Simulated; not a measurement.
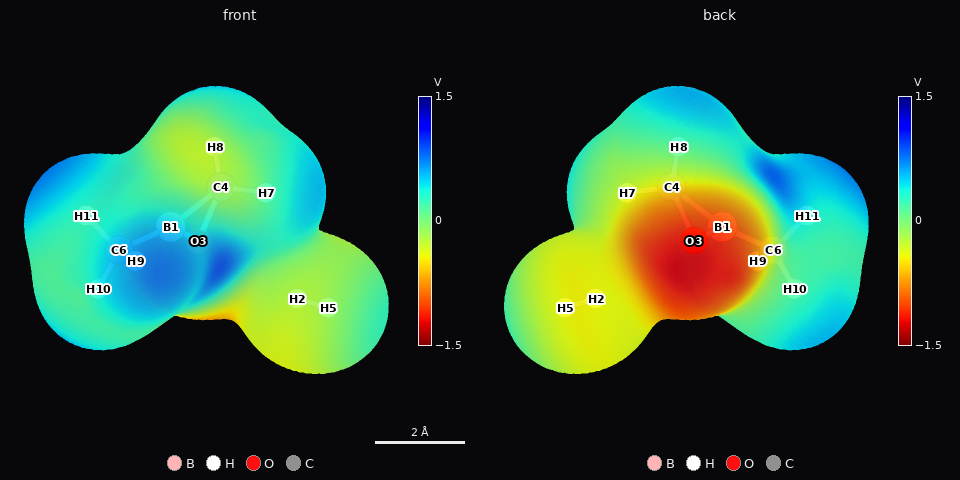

Figure 1: C2H5BO···H2. The molecular electrostatic potential painted on the density surface at 0.001 e/bohr³, seen from the front and from behind; the colour scale runs from red (negative) to blue (positive).

The product side of a reaction path; geometry: PBE0-D4/def2-TZVP.

Computed with an electronic-structure code, RKS PBE0-D4/def2-TZVPP.

```xyz
11

B    -0.1815   -0.1818    0.5300
H     0.1124    1.3624   -2.5968
O    -0.6484    0.8510   -0.1748
C     0.6786    1.0637    0.4890
H     0.5609    1.4684   -3.1853
C    -0.5987   -1.6202    0.8984
H     1.4856    1.1933   -0.2275
H     0.6404    1.8278    1.2606
H     0.1497   -2.3307    0.5345
H    -1.5716   -1.8941    0.4869
H    -0.6275   -1.7400    1.9853
```

> Describe the electrostatic potential map.

The most negative region (about −1.2 V) lies over O3, the most positive (about +0.8 V) over B1. O3 is a likely acceptor of a hydrogen bond.

Cost: the PBE0-D4/def2-TZVPP run behind this (11 atoms in its input) took 3.5 s on 4 threads of Intel Xeon at 2.5 GHz. Launch command: `dft run in.yaml --threads 4 --pin off --events-out ev --progress --plain --max-ram 9574MiB`. The host was shared, so the time is rough. The program was a development build.
